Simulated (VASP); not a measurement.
# Initial- and final-state core-level shifts of Mo20Se, part 2 of 4

Aim: how the core levels of Mo20Se differ from atom to atom, with and without the screening of the hole.

VASP 6.6.1, plane waves and PAW; the level of theory is named at each step.

Still holding for the runs below: This run has no spin polarisation, although Mo can carry a moment.

So far: Starting point; Relaxation.

## (2) Relaxation (continued)

Level of this step: PBE, no spin polarisation; plane waves and PAW (Se, Mo_sv) (VASP).

From OUTCAR (step 2):

```text
ion  position               nearest neighbor table
   1  0.251  0.250  0.672-   3 2.72   5 2.72   4 2.72   2 2.72   6 3.13
   2  0.000  0.000  0.604-   1 2.72   6 2.74   7 2.74   8 2.74   9 2.74  10 3.16   4 3.16   3 3.16
                             4 3.16   3 3.16
   3  0.500  0.000  0.604-   1 2.72   6 2.74   7 2.74   8 2.74   9 2.74  11 3.16   5 3.16   2 3.16
                             5 3.16   2 3.16
   4  0.000  0.500  0.604-   1 2.72   6 2.74   7 2.74   8 2.74   9 2.74  12 3.16   5 3.16   2 3.16
                             2 3.16   5 3.16
   5  0.500  0.500  0.604-   1 2.72   6 2.74   7 2.74   8 2.74   9 2.74  13 3.16   4 3.16   3 3.16
                             3 3.16   4 3.16
   6  0.250  0.250  0.535-   2 2.74   3 2.74   4 2.74   5 2.74  10 2.74  11 2.74  12 2.74  13 2.74
                             1 3.13   7 3.16   8 3.16   8 3.16   7 3.16  14 3.16
   7  0.750  0.250  0.535-   2 2.74   3 2.74   4 2.74   5 2.74  10 2.74  11 2.74  12 2.74  13 2.74
                             6 3.16   9 3.16   9 3.16   6 3.16  15 3.16
   8  0.250  0.750  0.535-   2 2.74   3 2.74   4 2.74   5 2.74  10 2.74  11 2.74  12 2.74  13 2.74
                             6 3.16   9 3.16   6 3.16   9 3.16  16 3.16
   9  0.750  0.750  0.535-   2 2.74   3 2.74   4 2.74   5 2.74  10 2.74  11 2.74  12 2.74  13 2.74
                             7 3.16   8 3.16   7 3.16   8 3.16  17 3.16
  10  0.000  0.000  0.466-   6 2.74   7 2.74   8 2.74   9 2.74  14 2.74  15 2.74  16 2.74  17 2.74
                             2 3.16  11 3.16  12 3.16  12 3.16  11 3.16  18 3.16
  11  0.500  0.000  0.466-   6 2.74   7 2.74   8 2.74   9 2.74  14 2.74  15 2.74  16 2.74  17 2.74
                             3 3.16  10 3.16  13 3.16  13 3.16  10 3.16  19 3.16
  12  0.000  0.500  0.466-   6 2.74   7 2.74   8 2.74   9 2.74  14 2.74  15 2.74  16 2.74  17 2.74
                             4 3.16  10 3.16  13 3.16  10 3.16  13 3.16  20 3.16
  13  0.500  0.500  0.466-   6 2.74   7 2.74   8 2.74   9 2.74  14 2.74  15 2.74  16 2.74  17 2.74
                             5 3.16  11 3.16  12 3.16  11 3.16  12 3.16  21 3.16
  14  0.250  0.250  0.397-  18 2.74  19 2.74  20 2.74  21 2.74  10 2.74  11 2.74  12 2.74  13 2.74
                            15 3.16  16 3.16  16 3.16  15 3.16   6 3.16
  15  0.750  0.250  0.397-  18 2.74  19 2.74  20 2.74  21 2.74  10 2.74  11 2.74  12 2.74  13 2.74
                            14 3.16  17 3.16  17 3.16  14 3.16   7 3.16
  16  0.250  0.750  0.397-  18 2.74  19 2.74  20 2.74  21 2.74  10 2.74  11 2.74  12 2.74  13 2.74
                            14 3.16  17 3.16  14 3.16  17 3.16   8 3.16
  17  0.750  0.750  0.397-  18 2.74  19 2.74  20 2.74  21 2.74  10 2.74  11 2.74  12 2.74  13 2.74
                            15 3.16  16 3.16  15 3.16  16 3.16   9 3.16
  18  0.000  0.000  0.328-  14 2.74  15 2.74  16 2.74  17 2.74  19 3.16  20 3.16  20 3.16  19 3.16
                            10 3.16
  19  0.500  0.000  0.328-  14 2.74  15 2.74  16 2.74  17 2.74  18 3.16  21 3.16  21 3.16  18 3.16
                            11 3.16
  20  0.000  0.500  0.328-  14 2.74  15 2.74  16 2.74  17 2.74  18 3.16  21 3.16  18 3.16  21 3.16
                            12 3.16
  21  0.500  0.500  0.328-  14 2.74  15 2.74  16 2.74  17 2.74  19 3.16  20 3.16  19 3.16  20 3.16
                            13 3.16

  LATTYP: Found a simple tetragonal cell.
 ALAT       =     6.3200000000
 C/A-ratio  =     3.6186708861

 Subroutine GETGRP returns: Found  2 space group operations
 (whereof  1 operations were pure point group operations)

The static configuration has the point symmetry C_1 .
 The point group associated with its full space group is C_1h.

 Found      4 irreducible k-points:

   k-points           NKPTS =      4   k-points in BZ     NKDIM =      4   number of bands    NBANDS=    177

   dimension x,y,z NGX =    28 NGY =   28 NGZ =  108
   dimension x,y,z NGXF=    56 NGYF=   56 NGZF=  216

   ENCUT  =  330.0 eV  24.25 Ry    4.92 a.u.   9.36  9.36 33.88*2*pi/ulx,y,z

   NELECT =     286.0000    total number of electrons

 k-points in reciprocal lattice and weights: Automatic mesh
   0.00000000  0.00000000  0.00000000       0.111
   0.33333333  0.00000000  0.00000000       0.222
   0.00000000  0.33333333  0.00000000       0.222
   0.33333333  0.33333333  0.00000000       0.444

 average (electrostatic) potential at core
       1 -57.3336       2 -79.6330       3 -79.6351       4 -79.6330       5 -79.6351
       6 -79.8173       7 -79.7632       8 -79.7633       9 -79.6318      10 -79.9305
      11 -79.9311      12 -79.9305      13 -79.9311      14 -79.7691      15 -79.7395
      16 -79.7395      17 -79.7411      18 -79.6193      19 -79.6221      20 -79.6193
      21 -79.6221

 E-fermi :   1.9737

 k-point     1 :       0.0000    0.0000    0.0000
  band No.  band energies     occupation
    ...
    141       1.8196      1.97065
    142       1.8196      1.97063
    143       1.8621      1.88556
    144       1.9767      0.96592
    145       1.9769      0.96391
    146       2.0972      0.08066
    147       2.5243      0.00000
    148       2.5380      0.00000
    149       2.5381      0.00000
    150       2.8292      0.00000
    ...

 k-point     2 :       0.3333    0.0000    0.0000
  band No.  band energies     occupation
    ...
    138       1.3243      2.00000
    139       1.4908      2.00000
    140       1.7345      1.99928
    141       1.8714      1.85213
    142       2.0124      0.58439
    143       2.0928      0.09205
    144       2.1054      0.06242
    145       2.1435      0.01631
    146       2.3062      0.00000
    147       2.3370      0.00000
    ...

 k-point     3 :       0.0000    0.3333    0.0000
  band No.  band energies     occupation
    ...
    138       1.3244      2.00000
    139       1.4909      2.00000
    140       1.7344      1.99929
    141       1.8714      1.85204
    142       2.0123      0.58489
    143       2.0929      0.09175
    144       2.1055      0.06236
    145       2.1436      0.01626
    146       2.3062      0.00000
    147       2.3370      0.00000
    ...

  energy-cutoff  :      330.00
  volume of cell :      913.48
      direct lattice vectors                 reciprocal lattice vectors
     6.320000000  0.000000000  0.000000000     0.158227848  0.000000000  0.000000000
     0.000000000  6.320000000  0.000000000     0.000000000  0.158227848  0.000000000
     0.000000000  0.000000000 22.870000000     0.000000000  0.000000000  0.043725404

 POSITION                                       TOTAL-FORCE (eV/Angst)
 -----------------------------------------------------------------------------------
      1.58193      1.58000     14.97032         0.001365     -0.000000      0.025706
      6.23186      6.23751     13.73663         0.004630      0.014691     -0.006295
      3.24536      6.22892     13.73832        -0.005575     -0.004531     -0.002962
      6.23186      3.24249     13.73663         0.004630     -0.014691     -0.006295
      3.24536      3.25108     13.73832        -0.005575      0.004531     -0.002962
      1.57993      1.58000     12.26785         0.001167     -0.000000      0.020169
      4.74018      1.58000     12.26581         0.001054     -0.000000      0.002631
      1.57917      4.74000     12.26580        -0.000537     -0.000000      0.002396
      4.74046      4.74000     12.20842         0.001513     -0.000000     -0.010254
      0.00000      0.00000     10.66000         0.000765      0.005835     -0.132400
      3.16000      0.00000     10.66000        -0.003823     -0.001280     -0.121014
      0.00000      3.16000     10.66000         0.000765     -0.005835     -0.132400
      3.16000      3.16000     10.66000        -0.003823      0.001280     -0.121014
      1.58000      1.58000      9.08000         0.004611     -0.000000     -0.716197
      4.74000      1.58000      9.08000         0.002818     -0.000000     -1.025177
      1.58000      4.74000      9.08000         0.002026     -0.000000     -1.025180
      4.74000      4.74000      9.08000         0.003650     -0.000000     -1.433186
      0.00000      0.00000      7.50000        -0.089749     -0.087931      1.173781
      3.16000      0.00000      7.50000         0.084919     -0.086622      1.168434
      0.00000      3.16000      7.50000        -0.089749      0.087931      1.173781
      3.16000      3.16000      7.50000         0.084919      0.086622      1.168434
 -----------------------------------------------------------------------------------
    total drift:                               -0.005083      0.000000      0.012791

  FREE ENERGIE OF THE ION-ELECTRON SYSTEM (eV)
  ---------------------------------------------------
  free  energy   TOTEN  =      -208.6514076925 eV

  energy  without entropy=     -208.5098870763  energy(sigma->0) =     -208.58064738

 reached required accuracy - stopping structural energy minimisation

[... 1 further part left out ...]
```

CONTCAR:

```
Mo20Se
   1.00000000000000
     6.3200000000000003    0.0000000000000000    0.0000000000000000
     0.0000000000000000    6.3200000000000003    0.0000000000000000
     0.0000000000000000    0.0000000000000000   22.8700000000000010
  Se              Mo
     1    20
Selective dynamics
Direct
     0.2503049296580930    0.2500000000000000    0.6545833952514053   T   T   T
     0.9860543503406415    0.9869482495111601    0.6006397458420483   T   T   T
     0.5135059173966056    0.9855879235711341    0.6007136275030408   T   T   T
     0.9860543503406415    0.5130517504888399    0.6006397458420483   T   T   T
     0.5135059173966056    0.5144120764288659    0.6007136275030408   T   T   T
     0.2499882950649247    0.2500000000000000    0.5364169185567783   T   T   T
     0.7500281223444116    0.2500000000000000    0.5363275837899315   T   T   T
     0.2498689584146731    0.7500000000000000    0.5363271930479446   T   T   T
     0.7500734511234225    0.7500000000000000    0.5338182030641495   T   T   T
     0.0000000000000000    0.0000000000000000    0.4661128119999987   F   F   F
     0.5000000000000000    0.0000000000000000    0.4661128119999987   F   F   F
     0.0000000000000000    0.5000000000000000    0.4661128119999987   F   F   F
     0.5000000000000000    0.5000000000000000    0.4661128119999987   F   F   F
     0.2500000000000000    0.2500000000000000    0.3970266720000026   F   F   F
     0.7500000000000000    0.2500000000000000    0.3970266720000026   F   F   F
     0.2500000000000000    0.7500000000000000    0.3970266720000026   F   F   F
     0.7500000000000000    0.7500000000000000    0.3970266720000026   F   F   F
     0.0000000000000000    0.0000000000000000    0.3279405330000031   F   F   F
     0.5000000000000000    0.0000000000000000    0.3279405330000031   F   F   F
     0.0000000000000000    0.5000000000000000    0.3279405330000031   F   F   F
     0.5000000000000000    0.5000000000000000    0.3279405330000031   F   F   F
```

The run keeps the 2 symmetry operations of its start, so it cannot find a distortion of lower symmetry.

Step by step (22 of 27):

```
step  energy less that of the first step (eV)  largest force (eV/Å)
   1                                   0.0000                1.3041
   2                                  -0.2470                1.2595
   3                                  -0.3178                1.1769
   5                                  -0.3488                1.1858
   6                                  -0.3641                1.1814
   7                                  -0.3789                1.1875
   8                                  -0.3826                1.1919
  10                                  -0.3879                1.1836
  11                                  -0.3901                1.1775
  12                                  -0.3961                1.1742
  13                                  -0.4095                1.1611
  15                                  -0.4114                1.1790
  16                                  -0.4144                1.1889
  17                                  -0.4229                1.2271
  18                                  -0.4327                1.3088
  20                                  -0.4524                1.4087
  21                                  -0.4531                1.5162
  22                                  -0.4549                1.4722
  23                                  -0.4571                1.4797
  25                                  -0.4584                1.4722
  26                                  -0.4593                1.4348
  27                                  -0.4597                1.4332
```

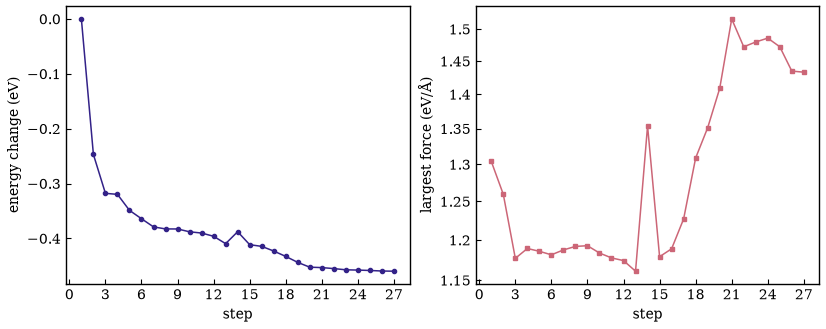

Energy and largest force along the relaxation.

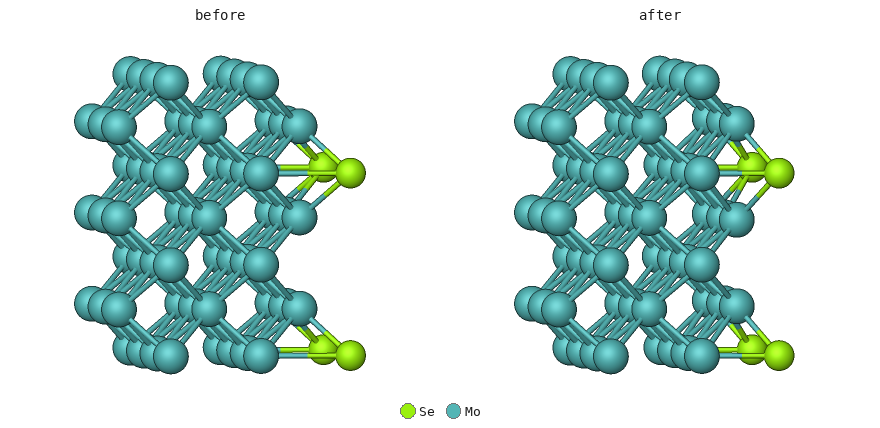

The structure before and after the relaxation, drawn at the same scale.

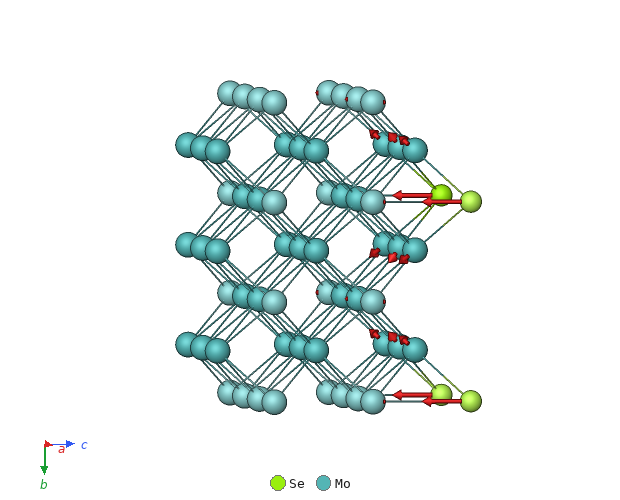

Displacements in the relaxation, exaggerated; the longest in the cell stands for 0.40 Å. Some periodic images of atoms are drawn too.

The atoms that moved most (Å):

```
atom      dx      dy      dz  length
 Se1  -0.006   0.000  -0.400   0.400
 Mo3   0.085  -0.091  -0.082   0.149
 Mo5   0.085   0.091  -0.082   0.149
 Mo2  -0.088  -0.082  -0.083   0.147
 Mo4  -0.088   0.082  -0.083   0.147
 Mo9   0.000   0.000  -0.032   0.032
 Mo6   0.000   0.000   0.028   0.028
 Mo8  -0.001   0.000   0.026   0.026
```

Final coordinates:

```xyz
21
Lattice="6.3200 0.0000 0.0000 0.0000 6.3200 0.0000 0.0000 0.0000 22.8700" Properties=species:S:1:pos:R:3
Se    1.5819    1.5800   14.9703
Mo   -0.0881   -0.0825   13.7366
Mo    3.2454   -0.0911   13.7383
Mo   -0.0881    3.2425   13.7366
Mo    3.2454    3.2511   13.7383
Mo    1.5799    1.5800   12.2679
Mo    4.7402    1.5800   12.2658
Mo    1.5792    4.7400   12.2658
Mo    4.7405    4.7400   12.2084
Mo    0.0000    0.0000   10.6600
Mo    3.1600    0.0000   10.6600
Mo    0.0000    3.1600   10.6600
Mo    3.1600    3.1600   10.6600
Mo    1.5800    1.5800    9.0800
Mo    4.7400    1.5800    9.0800
Mo    1.5800    4.7400    9.0800
Mo    4.7400    4.7400    9.0800
Mo    0.0000    0.0000    7.5000
Mo    3.1600    0.0000    7.5000
Mo    0.0000    3.1600    7.5000
Mo    3.1600    3.1600    7.5000
```

This step gave:

```
free energy (TOTEN)     : -208.6514 eV
energy at zero smearing : -208.5806 eV
Fermi energy            : 1.974 eV
```

The forces on the free atoms are under 0.05 eV/Å, while the fixed ones keep up to 1.4 eV/Å.

Measured cost of this study's runs, whether or not they are used above (VASP, PBE, Mo20Se, 21 atoms, k-mesh 3×3×1, cutoff 330 eV), all on 8 MPI ranks of Intel Xeon Platinum 8559C (Emerald Rapids), shared host:

| run | runs | wall time |
| --- | --- | --- |
| relaxation of atoms | 1 | 5 min |
| SCF | 1 | 37 s |
| SCF, with a core hole | 3 | 43 to 48 s each |

(Continued in part 3 of 4.)

[Lines on the potential files, build, host, timing and source positions are cut from VASP's logs without a mark.]

[Logs are printed without paths, hosts, clocks, repeated set-up lines and the standing remarks that a program may print on its own settings, such as how far it seeks lower states.]

[Hosts, paths, dates, database ids (printed as entryN), source tags and the programs' standing remarks are cut or masked in the printed files.]
